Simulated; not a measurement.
# K on Pt(100): the work function

The potential energy of an electron, averaged over planes parallel to the surface, for a clean slab of Pt(100) and one with K on its upper face (PBE). Zero is each slab's Fermi level.

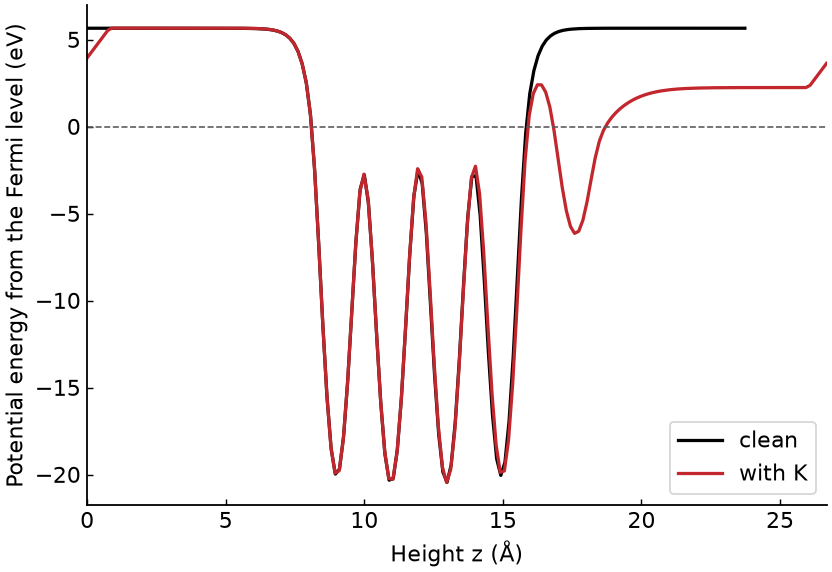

There is one K atom to 15.4 Å² of surface. K lowers the work function of the covered face from 5.66 to 2.25 eV; the bare lower face of the same slab stays at 5.66 eV. A drop means that the layer carries a dipole with its positive end outwards, of 0.29 e Å for each adsorbate. The slopes at the cell's edges are the counter-step of the dipole correction.

Unless a measurement is named, the values are calculated.

What the underlying runs cost (PBE, cutoff 420 eV), all on 4 threads of Intel Xeon Platinum 8259CL at 2.50GHz (Skylake/Cascade Lake), shared host:

| run | formula | atoms | k-mesh | wall time |
| --- | --- | --- | --- | --- |
| relaxation of atoms | Pt | 4 | 12×12×1 | 36 s |
| relaxation of atoms and DOS | KPt8 | 18 | 6×6×1 | 3.5 min |
